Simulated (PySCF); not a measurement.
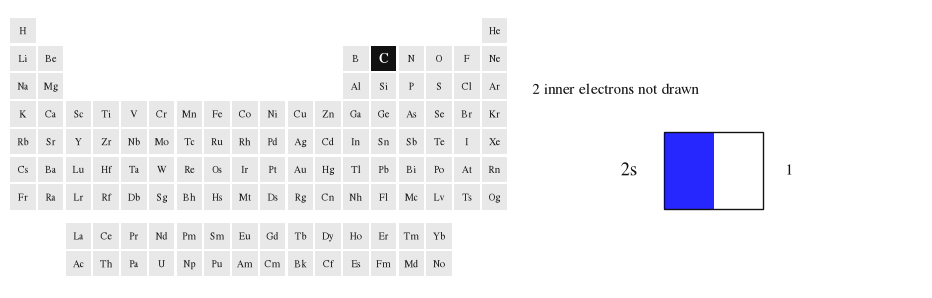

Left, the place of carbon in the periodic table; right, the outer shells of the nominal configuration: a box for each of the 2l + 1 orbitals, shaded by the share of the shell that is filled, with the electron count at the right.

Atomic calculation, with input and output: C³⁺

C³⁺, configuration 1s2 2s1, multiplicity 2. Computed at this level: unrestricted BP86, x2c-TZVPall, spin-free X2C-1e, Gaussian nucleus (PySCF).

**Input file**
```python
from pyscf import gto, scf, dft, mp, cc
import basis_set_exchange as bse
mol = gto.M(atom="C 0 0 0", charge=3, spin=1, symmetry="D2h",
            basis=gto.basis.parse(bse.get_basis("x2c-TZVPall", elements=["C"], fmt="nwchem", header=False)),
            nucmod="G")
mf = dft.UKS(mol, xc="B88,P86").sfx2c1e()
mf.irrep_nelec = {'Ag': (2, 1)}
mf.kernel()
```

The script is an equivalent of what the driver set up; the driver started from orbitals of its own, so the log can be shorter than this script's would be, and it computed the properties (radii, ⟨L²⟩, response) afterwards. It also set what the script leaves out: ang = 14. It held the occupations shell by shell, which the script's counts by irreducible representation don't always enforce.

Hardware: 1 thread of Arm Neoverse V1, 23 GiB of memory available, shared host.

The run was one of a batch that the task file lists, launched with:
```bash
OMP_NUM_THREADS=1 python <driver script> TASK.json OUT
```

**Log (extracts)**
```
damping factor = 0
level_shift factor = 0
DIIS = <class 'pyscf.scf.diis.CDIIS'>
diis_start_cycle = 1
diis_space = 10
diis_damp = 0
SCF conv_tol = 1e-09
SCF conv_tol_grad = None
number electrons alpha = 2  beta = 1
XC functionals = B88,P86
    A. D. Becke.,  Phys. Rev. A 38, 3098 (1988)
    J. P. Perdew.,  Phys. Rev. B 33, 8822 (1986)
cycle= 1 E= -34.7871270121938  delta_E= -0.000917  |g|= 0.000995  |ddm|= 0.0344
cycle= 2 E= -34.7871271574134  delta_E= -1.45e-07  |g|= 6.82e-05  |ddm|= 0.00153
cycle= 3 E= -34.787127157673  delta_E= -2.6e-10  |g|= 3.99e-06  |ddm|= 3.64e-05
converged SCF energy = -34.787127157673  <S^2> = 0.75000088  2S+1 = 2.0000009
```

**Outcome**

- outcome: converged
- total energy: −34.787127 hartree
- ⟨S²⟩: 0.750
- SCF iterations: 3

**What is odd here**

The input is odd on purpose: angular grid far too coarse. The program ran to the end. The state is spherical (⟨L²⟩ = 0), so a coarse angular grid should matter little or not at all here.

Time and hardware: the PySCF run behind this took 0.02 s on one thread of Arm Neoverse V1. The machine was shared with other jobs, which can slow a run. Work shared with other runs, such as the integrals, isn't counted.
